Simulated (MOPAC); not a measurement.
**Geometry relaxation, with input and output: C$_{6}$H$_{4}$F$_{2}$ (part 2 of 2)**

Continued. System: C$_{6}$H$_{4}$F$_{2}$, SMILES Fc1cccc(F)c1. Method: PM6-D3H4, closed shell, dispersion D3H4 (MOPAC 23.2.5). The atoms were displaced at random from an optimised geometry.

Geometry of the input (Å):
```
F  0.6363  -1.6109  2.0707
C  0.3268  -0.7982  1.0231
C  1.3030  0.0022  0.5283
C  0.9665  0.8629  -0.5350
C  -0.2938  0.8598  -1.0613
C  -1.2482  -0.0068  -0.5231
F  -2.4818  -0.0088  -1.0464
C  -0.9702  -0.8555  0.5220
H  2.2909  0.0350  0.9536
H  1.7144  1.5208  -0.9400
H  -0.5527  1.5058  -1.9166
H  -1.7238  -1.4882  0.9292
```

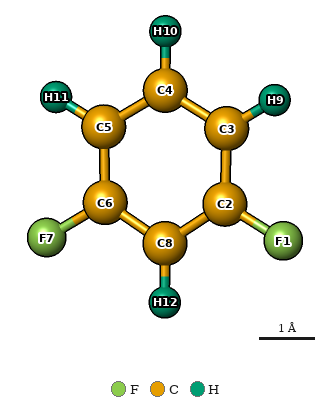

*The geometry at step 18 of the log (ball-and-stick view, seen at a tilt; atoms are numbered from 1 in the order of the input).*

Trajectory as extended XYZ (Å, eV, eV/Å), 18 of the 35 frames kept, from step=0 to step=34:
```
12
Properties=species:S:1:pos:R:3:forces:R:3 step=0 energy=-3.06856
F     0.6363   -1.6109    2.0707   -0.3078   0.5687  -0.7780
C     0.3268   -0.7982    1.0231   -0.2561  -1.8934   1.8266
C     1.3030    0.0022    0.5283    1.0674   1.1855  -0.4685
C     0.9665    0.8629   -0.5350    0.9595  -0.0690   0.3441
C    -0.2938    0.8598   -1.0613   -0.9966   0.5450  -1.2223
C    -1.2482   -0.0068   -0.5231   -0.8004   0.2254  -0.6010
F    -2.4818   -0.0088   -1.0464    0.2933   0.0196   0.1036
C    -0.9702   -0.8555    0.5220   -0.3986  -0.1972   0.2456
H     2.2909    0.0350    0.9536    0.4336  -0.0464   0.1112
H     1.7144    1.5208   -0.9400    0.4060   0.2934  -0.1397
H    -0.5527    1.5058   -1.9166    0.0214  -0.0832   0.2162
H    -1.7238   -1.4882    0.9292   -0.4217  -0.5483   0.3621
12
Properties=species:S:1:pos:R:3:forces:R:3 step=2 energy=-3.16172
F     0.6354   -1.6154    2.0716   -0.1018   0.1732  -0.3212
C     0.3202   -0.8251    1.0336    0.3473  -0.1760   0.5673
C     1.3167    0.0222    0.5318   -0.2361   0.2038  -0.2949
C     0.9821    0.8633   -0.5312   -0.2380  -0.1035  -0.0242
C    -0.3141    0.8655   -1.0878    0.6159  -0.0120   0.1779
C    -1.2542    0.0076   -0.5464    0.1927  -0.7649   1.0142
F    -2.4806   -0.0077   -1.0436   -0.3251  -0.0199  -0.1320
C    -0.9707   -0.8624    0.5437   -0.5293   0.4875  -0.8686
H     2.3048    0.0334    0.9606    0.2992  -0.0101   0.0991
H     1.7260    1.5335   -0.9478    0.1632   0.1113  -0.0466
H    -0.5531    1.5093   -1.9159   -0.0569   0.2485  -0.2611
H    -1.7357   -1.5102    0.9484   -0.1310  -0.1379   0.0901
12
Properties=species:S:1:pos:R:3:forces:R:3 step=4 energy=-3.18733
F     0.6337   -1.6135    2.0643    0.0199  -0.1530   0.1450
C     0.3261   -0.8236    1.0431   -0.1760   0.2113  -0.2237
C     1.3126    0.0226    0.5325    0.0247   0.1039  -0.0730
C     0.9786    0.8647   -0.5385    0.2214  -0.0576   0.1919
C    -0.3030    0.8643   -1.0831   -0.1721   0.0407  -0.2096
C    -1.2536   -0.0009   -0.5335    0.0233  -0.1552   0.2014
F    -2.4829   -0.0072   -1.0458    0.0007  -0.0030   0.0008
C    -0.9782   -0.8608    0.5360   -0.0159   0.0840  -0.0980
H     2.3118    0.0332    0.9637    0.0410   0.0185  -0.0375
H     1.7307    1.5373   -0.9498    0.0915   0.0241  -0.0079
H    -0.5541    1.5157   -1.9236    0.0018  -0.0301   0.0703
H    -1.7384   -1.5146    0.9516   -0.0602  -0.0835   0.0403
12
Properties=species:S:1:pos:R:3:forces:R:3 step=6 energy=-3.18974
F     0.6329   -1.6171    2.0649   -0.0668   0.0913  -0.1424
C     0.3212   -0.8187    1.0402    0.1354  -0.0092   0.0982
C     1.3152    0.0268    0.5318   -0.0773  -0.0258   0.0071
C     0.9838    0.8651   -0.5374   -0.1112  -0.0009  -0.0095
C    -0.3070    0.8606   -1.0842    0.2599   0.1487  -0.0833
C    -1.2522   -0.0016   -0.5306   -0.1783  -0.0405  -0.0518
F    -2.4824   -0.0073   -1.0456    0.0238  -0.0113   0.0247
C    -0.9792   -0.8603    0.5350   -0.1029  -0.1414   0.1540
H     2.3146    0.0339    0.9610    0.0380   0.0044  -0.0072
H     1.7351    1.5388   -0.9499    0.0483   0.0093  -0.0151
H    -0.5543    1.5157   -1.9219   -0.0100  -0.0438   0.0597
H    -1.7410   -1.5203    0.9556    0.0409   0.0193  -0.0343
12
Properties=species:S:1:pos:R:3:forces:R:3 step=8 energy=-3.19150
F     0.6316   -1.6161    2.0613   -0.0085  -0.0078  -0.0014
C     0.3222   -0.8173    1.0412   -0.0324   0.0222  -0.0149
C     1.3142    0.0268    0.5320   -0.0043   0.0107   0.0015
C     0.9832    0.8661   -0.5373    0.0123  -0.0015   0.0109
C    -0.3030    0.8609   -1.0851   -0.0266  -0.0087   0.0127
C    -1.2538   -0.0032   -0.5305    0.0648   0.0041   0.0174
F    -2.4814   -0.0078   -1.0453   -0.0461  -0.0089  -0.0123
C    -0.9815   -0.8615    0.5382   -0.0005   0.0039   0.0021
H     2.3159    0.0341    0.9590    0.0119   0.0025  -0.0111
H     1.7367    1.5386   -0.9502    0.0388   0.0016  -0.0024
H    -0.5547    1.5150   -1.9187   -0.0130  -0.0055  -0.0014
H    -1.7408   -1.5214    0.9560    0.0035  -0.0125  -0.0013
12
Properties=species:S:1:pos:R:3:forces:R:3 step=10 energy=-3.19165
F     0.6306   -1.6170    2.0599   -0.0086   0.0220  -0.0185
C     0.3206   -0.8147    1.0417    0.0018  -0.0221   0.0099
C     1.3143    0.0282    0.5315    0.0159  -0.0324   0.0557
C     0.9846    0.8662   -0.5371    0.0159   0.0512  -0.0407
C    -0.3027    0.8605   -1.0837   -0.0083   0.0194  -0.0248
C    -1.2526   -0.0034   -0.5308   -0.0294  -0.0123   0.0241
F    -2.4817   -0.0089   -1.0449    0.0011  -0.0031  -0.0054
C    -0.9825   -0.8613    0.5390    0.0123  -0.0096   0.0147
H     2.3178    0.0341    0.9559   -0.0091  -0.0054  -0.0031
H     1.7404    1.5382   -0.9511   -0.0018  -0.0220   0.0082
H    -0.5555    1.5137   -1.9175   -0.0067   0.0039  -0.0069
H    -1.7410   -1.5240    0.9562    0.0170   0.0103  -0.0132
12
Properties=species:S:1:pos:R:3:forces:R:3 step=12 energy=-3.19172
F     0.6305   -1.6165    2.0597    0.0041  -0.0122   0.0162
C     0.3210   -0.8157    1.0414    0.0131   0.0178  -0.0033
C     1.3143    0.0277    0.5322   -0.0045   0.0064  -0.0036
C     0.9848    0.8670   -0.5373   -0.0310  -0.0185   0.0040
C    -0.3029    0.8608   -1.0844   -0.0083   0.0085   0.0030
C    -1.2533   -0.0030   -0.5294    0.0218   0.0147  -0.0114
F    -2.4816   -0.0090   -1.0453   -0.0020  -0.0048   0.0040
C    -0.9821   -0.8615    0.5397   -0.0081   0.0199  -0.0314
H     2.3175    0.0336    0.9561   -0.0010  -0.0035   0.0003
H     1.7404    1.5370   -0.9506    0.0217   0.0043  -0.0062
H    -0.5559    1.5140   -1.9196   -0.0015  -0.0182   0.0199
H    -1.7405   -1.5235    0.9547   -0.0045  -0.0143   0.0087
12
Properties=species:S:1:pos:R:3:forces:R:3 step=14 energy=-3.19177
F     0.6303   -1.6170    2.0600   -0.0053   0.0131  -0.0115
C     0.3206   -0.8151    1.0416    0.0399   0.0050   0.0129
C     1.3144    0.0283    0.5321   -0.0134  -0.0206   0.0143
C     0.9845    0.8666   -0.5377    0.0210   0.0121   0.0069
C    -0.3028    0.8615   -1.0837   -0.0243  -0.0078  -0.0078
C    -1.2530   -0.0029   -0.5300   -0.0047   0.0104  -0.0018
F    -2.4817   -0.0095   -1.0450    0.0050  -0.0012  -0.0002
C    -0.9820   -0.8610    0.5391   -0.0191  -0.0116  -0.0015
H     2.3179    0.0332    0.9555   -0.0046  -0.0017   0.0000
H     1.7419    1.5364   -0.9512    0.0004  -0.0097  -0.0006
H    -0.5563    1.5132   -1.9183   -0.0054   0.0076  -0.0058
H    -1.7403   -1.5245    0.9547    0.0107   0.0044  -0.0050
12
Properties=species:S:1:pos:R:3:forces:R:3 step=16 energy=-3.19180
F     0.6302   -1.6168    2.0601   -0.0009   0.0043  -0.0014
C     0.3211   -0.8152    1.0418   -0.0077   0.0009  -0.0036
C     1.3143    0.0280    0.5322   -0.0057  -0.0004   0.0001
C     0.9846    0.8669   -0.5376   -0.0050  -0.0090   0.0063
C    -0.3031    0.8616   -1.0841    0.0012   0.0024   0.0035
C    -1.2531   -0.0024   -0.5296   -0.0052  -0.0042  -0.0021
F    -2.4817   -0.0096   -1.0451    0.0041   0.0006   0.0014
C    -0.9821   -0.8614    0.5389    0.0175   0.0110  -0.0022
H     2.3177    0.0329    0.9556   -0.0001  -0.0003   0.0002
H     1.7420    1.5355   -0.9513    0.0072   0.0001  -0.0043
H    -0.5565    1.5135   -1.9187   -0.0036   0.0028  -0.0008
H    -1.7399   -1.5244    0.9540   -0.0018  -0.0081   0.0030
12
Properties=species:S:1:pos:R:3:forces:R:3 step=18 energy=-3.19182
F     0.6301   -1.6167    2.0600   -0.0003   0.0023   0.0018
C     0.3210   -0.8150    1.0419    0.0015  -0.0010   0.0013
C     1.3142    0.0280    0.5322    0.0061   0.0008   0.0029
C     0.9846    0.8668   -0.5375   -0.0002  -0.0015  -0.0018
C    -0.3032    0.8620   -1.0837    0.0004  -0.0005  -0.0007
C    -1.2532   -0.0024   -0.5297    0.0001   0.0003   0.0009
F    -2.4817   -0.0098   -1.0451    0.0003   0.0007  -0.0008
C    -0.9818   -0.8612    0.5388   -0.0075  -0.0043   0.0006
H     2.3178    0.0326    0.9555   -0.0040   0.0002  -0.0013
H     1.7429    1.5345   -0.9519   -0.0002  -0.0021  -0.0012
H    -0.5569    1.5137   -1.9185   -0.0013   0.0043   0.0000
H    -1.7395   -1.5252    0.9537    0.0051   0.0008  -0.0018
12
Properties=species:S:1:pos:R:3:forces:R:3 step=20 energy=-3.19183
F     0.6300   -1.6164    2.0603   -0.0003   0.0014   0.0019
C     0.3210   -0.8149    1.0419   -0.0011   0.0008   0.0003
C     1.3142    0.0281    0.5323    0.0001  -0.0020  -0.0009
C     0.9846    0.8665   -0.5377    0.0030  -0.0006  -0.0023
C    -0.3034    0.8625   -1.0834    0.0004  -0.0020  -0.0007
C    -1.2533   -0.0022   -0.5295    0.0021  -0.0005   0.0001
F    -2.4817   -0.0099   -1.0452   -0.0007   0.0012   0.0000
C    -0.9817   -0.8614    0.5385   -0.0012  -0.0014   0.0007
H     2.3177    0.0323    0.9554    0.0008   0.0016   0.0001
H     1.7437    1.5329   -0.9530   -0.0031  -0.0002  -0.0004
H    -0.5575    1.5146   -1.9178    0.0003   0.0032   0.0013
H    -1.7387   -1.5263    0.9529   -0.0004  -0.0015   0.0000
12
Properties=species:S:1:pos:R:3:forces:R:3 step=22 energy=-3.19183
F     0.6300   -1.6159    2.0608   -0.0011   0.0013   0.0009
C     0.3210   -0.8150    1.0419   -0.0011   0.0001  -0.0010
C     1.3142    0.0279    0.5322    0.0001  -0.0012  -0.0001
C     0.9847    0.8662   -0.5380    0.0000  -0.0014   0.0001
C    -0.3035    0.8626   -1.0831    0.0008  -0.0004   0.0001
C    -1.2533   -0.0023   -0.5295   -0.0002  -0.0011  -0.0004
F    -2.4816   -0.0097   -1.0453    0.0000   0.0001   0.0014
C    -0.9817   -0.8619    0.5382    0.0032   0.0011   0.0001
H     2.3176    0.0326    0.9556    0.0007   0.0005  -0.0005
H     1.7436    1.5323   -0.9538    0.0004   0.0017  -0.0003
H    -0.5578    1.5161   -1.9164   -0.0006   0.0005  -0.0004
H    -1.7383   -1.5273    0.9523   -0.0022  -0.0012   0.0001
12
Properties=species:S:1:pos:R:3:forces:R:3 step=24 energy=-3.19183
F     0.6299   -1.6157    2.0609   -0.0010   0.0007   0.0008
C     0.3209   -0.8150    1.0419    0.0010   0.0001   0.0001
C     1.3142    0.0278    0.5321    0.0004   0.0000  -0.0002
C     0.9847    0.8661   -0.5380   -0.0001   0.0003  -0.0003
C    -0.3035    0.8626   -1.0832   -0.0002   0.0001  -0.0003
C    -1.2532   -0.0024   -0.5296   -0.0001   0.0002  -0.0001
F    -2.4817   -0.0096   -1.0452   -0.0004  -0.0001   0.0004
C    -0.9816   -0.8620    0.5381    0.0000  -0.0006   0.0001
H     2.3177    0.0327    0.9556    0.0003  -0.0006  -0.0002
H     1.7434    1.5326   -0.9536    0.0004   0.0002   0.0003
H    -0.5578    1.5164   -1.9162   -0.0006  -0.0005  -0.0003
H    -1.7384   -1.5274    0.9521    0.0003   0.0003  -0.0004
12
Properties=species:S:1:pos:R:3:forces:R:3 step=26 energy=-3.19183
F     0.6297   -1.6156    2.0611   -0.0002   0.0004   0.0004
C     0.3210   -0.8151    1.0418    0.0003   0.0004   0.0002
C     1.3143    0.0277    0.5320    0.0001   0.0000  -0.0001
C     0.9848    0.8661   -0.5380    0.0001   0.0001  -0.0004
C    -0.3035    0.8626   -1.0832   -0.0001  -0.0002  -0.0002
C    -1.2532   -0.0024   -0.5297    0.0000   0.0002   0.0000
F    -2.4817   -0.0096   -1.0450   -0.0002   0.0002  -0.0002
C    -0.9815   -0.8622    0.5380   -0.0006  -0.0002   0.0002
H     2.3177    0.0326    0.9554    0.0002  -0.0006   0.0000
H     1.7435    1.5327   -0.9535   -0.0004  -0.0001   0.0000
H    -0.5579    1.5164   -1.9162   -0.0001  -0.0002   0.0000
H    -1.7384   -1.5275    0.9518    0.0009   0.0001   0.0001
12
Properties=species:S:1:pos:R:3:forces:R:3 step=28 energy=-3.19183
F     0.6297   -1.6155    2.0611    0.0000   0.0005   0.0003
C     0.3210   -0.8151    1.0418   -0.0004   0.0002   0.0000
C     1.3143    0.0277    0.5320    0.0000  -0.0001   0.0000
C     0.9847    0.8662   -0.5380    0.0000  -0.0005  -0.0001
C    -0.3035    0.8627   -1.0831    0.0001  -0.0002  -0.0001
C    -1.2532   -0.0024   -0.5297   -0.0001  -0.0002   0.0000
F    -2.4817   -0.0096   -1.0450    0.0001   0.0001   0.0001
C    -0.9815   -0.8622    0.5380    0.0003   0.0006   0.0001
H     2.3178    0.0325    0.9554    0.0003  -0.0002  -0.0001
H     1.7435    1.5327   -0.9535   -0.0003   0.0002  -0.0002
H    -0.5580    1.5164   -1.9162    0.0000  -0.0001  -0.0001
H    -1.7384   -1.5276    0.9518    0.0002  -0.0002   0.0003
12
Properties=species:S:1:pos:R:3:forces:R:3 step=30 energy=-3.19183
F     0.6297   -1.6155    2.0611    0.0000   0.0004   0.0003
C     0.3210   -0.8151    1.0418    0.0000   0.0001   0.0000
C     1.3143    0.0277    0.5320    0.0000  -0.0001  -0.0001
C     0.9847    0.8662   -0.5380   -0.0001  -0.0003  -0.0002
C    -0.3035    0.8627   -1.0831    0.0000  -0.0001  -0.0001
C    -1.2532   -0.0024   -0.5297   -0.0001  -0.0002   0.0001
F    -2.4817   -0.0096   -1.0450    0.0000  -0.0002   0.0002
C    -0.9815   -0.8622    0.5380    0.0001   0.0003   0.0002
H     2.3178    0.0324    0.9553    0.0002   0.0000  -0.0001
H     1.7434    1.5328   -0.9535   -0.0001   0.0000  -0.0001
H    -0.5580    1.5164   -1.9162    0.0001   0.0000  -0.0001
H    -1.7383   -1.5277    0.9518   -0.0001   0.0000   0.0000
12
Properties=species:S:1:pos:R:3:forces:R:3 step=32 energy=-3.19183
F     0.6297   -1.6155    2.0611    0.0001   0.0003   0.0003
C     0.3210   -0.8151    1.0418    0.0001   0.0001   0.0001
C     1.3143    0.0277    0.5320    0.0000   0.0000  -0.0001
C     0.9847    0.8662   -0.5380    0.0000  -0.0001  -0.0003
C    -0.3035    0.8627   -1.0831   -0.0001  -0.0001  -0.0001
C    -1.2532   -0.0024   -0.5297    0.0000   0.0000   0.0000
F    -2.4817   -0.0096   -1.0451   -0.0001  -0.0002   0.0001
C    -0.9815   -0.8622    0.5380   -0.0001   0.0001   0.0002
H     2.3178    0.0324    0.9553    0.0001   0.0000  -0.0001
H     1.7434    1.5328   -0.9534    0.0000  -0.0001  -0.0001
H    -0.5580    1.5164   -1.9162    0.0001   0.0000  -0.0001
H    -1.7383   -1.5277    0.9518    0.0000   0.0001   0.0001
12
Properties=species:S:1:pos:R:3:forces:R:3 step=34 energy=-3.19183
F     0.6297   -1.6155    2.0611    0.0000   0.0003   0.0003
C     0.3210   -0.8151    1.0418    0.0001   0.0002   0.0001
C     1.3143    0.0277    0.5320    0.0001  -0.0001  -0.0001
C     0.9847    0.8662   -0.5380    0.0000  -0.0001  -0.0002
C    -0.3035    0.8627   -1.0831    0.0000  -0.0001  -0.0001
C    -1.2532   -0.0024   -0.5297   -0.0001  -0.0001   0.0000
F    -2.4817   -0.0096   -1.0451   -0.0001  -0.0001   0.0001
C    -0.9815   -0.8622    0.5380    0.0000   0.0001   0.0002
H     2.3178    0.0324    0.9553    0.0000   0.0000  -0.0001
H     1.7434    1.5328   -0.9534    0.0000   0.0000  -0.0001
H    -0.5580    1.5164   -1.9162    0.0000   0.0000  -0.0001
H    -1.7383   -1.5277    0.9518    0.0000   0.0001   0.0001
```

Results in brief:

| quantity | value |
| --- | --- |
| outcome | converged |
| total energy | −63.605485 hartree |
| dispersion energy | −0.002035 hartree |
| heat of formation | −73.61 kcal/mol |
| basis functions | 36 |
| largest force | 0.000 eV/Å |
| HOMO | −10.09 eV |
| LUMO | −0.40 eV |
| dipole moment | 1.58 D |
| hardware | 1 thread of AMD EPYC (Zen 5), 64 GiB of memory available, shared host |
| peak memory | 0.071 GiB |

Notes on the run: HEAT OF FORMATION IS ESSENTIALLY STATIONARY. MOPAC's energies along a path are heats of formation.

Cost: the MOPAC run behind this (12 atoms in its input) needed 0.12 s of wall time on one thread of AMD EPYC 9R45 (Zen 5). Launch command: `mopac run.mop`. The machine was shared with other jobs.
